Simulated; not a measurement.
```yaml
atoms:
  - { symbol: Al, position_ang: [0.9326, 1.6126, 0.0034] }
  - { symbol: H, position_ang: [1.7105, 2.0080, -1.3226] }
  - { symbol: H, position_ang: [0.8955, 2.4727, 1.3373] }
  - { symbol: N, position_ang: [0.0382, 0.0676, -0.0005] }
  - { symbol: C, position_ang: [-0.7100, -0.4240, 1.1305] }
  - { symbol: C, position_ang: [-0.0140, -0.8226, -1.1342] }
  - { symbol: H, position_ang: [-1.7824, -0.5619, 0.8874] }
  - { symbol: H, position_ang: [-0.6489, 0.2763, 1.9780] }
  - { symbol: H, position_ang: [-0.3325, -1.4056, 1.4799] }
  - { symbol: H, position_ang: [0.5641, -0.4184, -1.9798] }
  - { symbol: H, position_ang: [0.3996, -1.8222, -0.8938] }
  - { symbol: H, position_ang: [-1.0528, -0.9824, -1.4856] }
```

Geometry: PBE0-D4/def2-SVP.

These are results of an electronic-structure code, RKS PBE0-D4/def2-TZVP, not measurements.

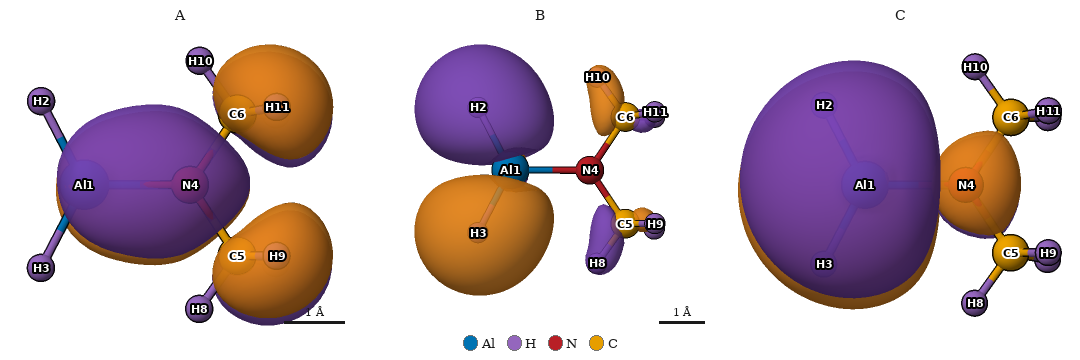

C$_{2}$H$_{8}$AlN. Three frontier orbitals at ±0.06 Å⁻³ᐟ² (orange and purple are the two phases), in no order.

Which picture is the HOMO−1, the HOMO and the LUMO?

Answer. B is the HOMO−1 (−8.33 eV). Its weight (Hirshfeld) is mainly on Al1 (about 35 %), H2 (about 30 %) and H3 (about 30 %). A is the HOMO (−6.45 eV). By Hirshfeld shares it lies mainly on N4 (about 50 %), Al1 (about 15 %), C5 (about 10 %) and C6 (about 10 %). C is the LUMO (−0.79 eV). Its weight (Hirshfeld) is mainly on Al1 (about 75 %) and N4 (about 10 %).

What is the HOMO–LUMO gap?

Answer. 5.66 eV between the orbital energies.

The PBE0-D4/def2-TZVP single point behind this (12 atoms in its input) took 2.7 s of wall time on 4 threads of Arm Neoverse V1. Launch command: `dft run in.yaml --threads 4 --pin off --events-out ev --progress --plain --max-ram 3916MiB`. The host was shared, and the program was a development build.
